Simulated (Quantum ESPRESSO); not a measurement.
# Energy and gap at +3 % biaxial strain: honeycomb GeS, 1 layer

**Set-up.** Quantum ESPRESSO 7.5 driven by ASE, PBE, GBRV ultrasoft, ESM (bc1); atomic heights clamped; cell area 10.552 Å² at zero strain.

```
strain (%)  energy (meV a cell)  gap on the mesh (eV)
        −3                36.37                 2.575
      −1.5                 8.51                 2.544
         0                 0.00                 2.517
      +1.5                 8.63                 2.481
```

**Question.** What are energy and gap at +3 %, and how stiff is the sheet?

**Worked estimate.** About zero, E'' = (8.51 + 8.63 − 2 × 0.00)/1.5² = 7.62 meV per %² and E' = (8.63 − 8.51)/3 = 0.04 meV per %. With E = A K ε², where K = (C11 + C22)/2 + C12 (C11 + C12 for a hexagonal sheet), K = 7.62 × 10/(2 × 10.552) × 16.02 = 58 N/m. The parabola gives E(+3 %) = 0.00 + 3 × (0.04) + 4.5 × 7.62 = 34.4 meV. Continuing the last slope, the gap is 2 × 2.481 − 2.517 = 2.445 eV.

**The withheld run.** E = 32.5 meV and the gap 2.432 eV. The parabola misses by +1.9 meV, too high, since bonds soften under tension. The gap's line misses by +0.013 eV.

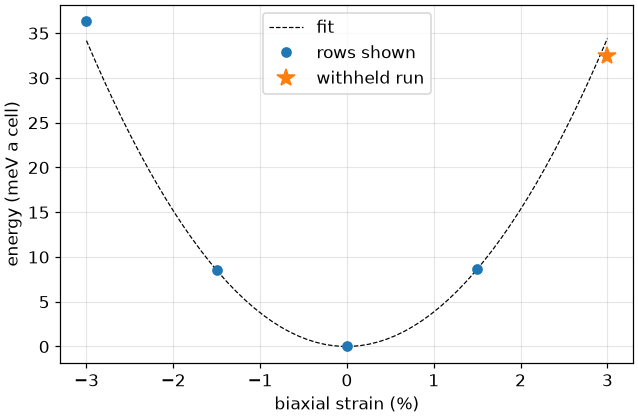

The rows shown, the fit and the withheld run.

**Limits.** Clamped heights stiffen sheets with several planes. Semilocal gap, no spin-orbit coupling.

Cost of the run (Quantum ESPRESSO, whole script of 5 runs, PBE, GeS, k-mesh 12×12×1, cutoff 40 Ry): 2.4 min of wall time on 2 MPI ranks of Arm Neoverse V2, shared host.

[Logs are printed without paths, hosts, clocks, repeated set-up lines and the standing remarks that a program may print on its own settings, such as how far it seeks lower states.]
